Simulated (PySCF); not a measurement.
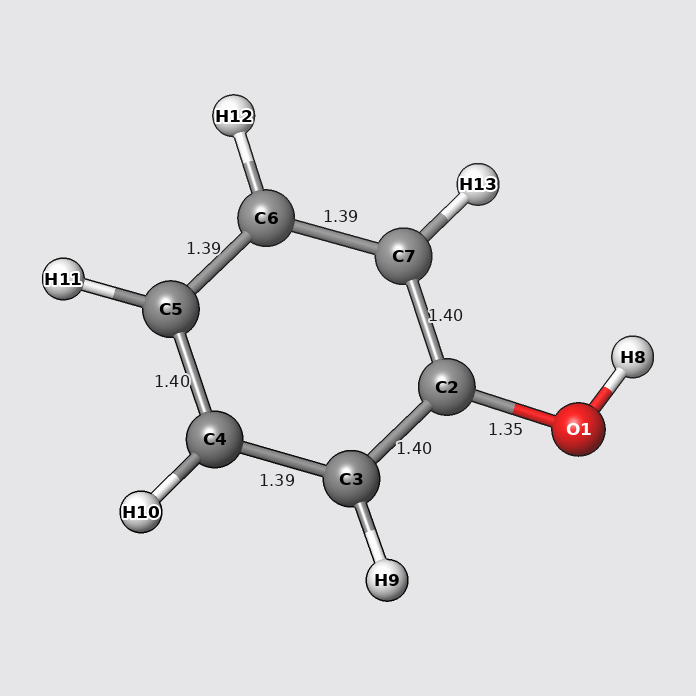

The numbers beside the sticks are distances in Å. Sticks don't show bond order. Computed geometry: PBE0-D3(BJ)/def2-SVP optimisation. No frequency run is at hand to confirm it as a minimum.

Assign a bond order to each marked bond.

O1–C2 single; C2–C3 aromatic; C2–C7 aromatic; C3–C4 aromatic; C4–C5 aromatic; C5–C6 aromatic; C6–C7 aromatic.

Give the structure as SMILES.

Oc1ccccc1

Cost: the PBE0-D3(BJ)/def2-SVP geometry optimisation behind this (13 atoms in its input) took 28 s on one thread (processor not recorded).
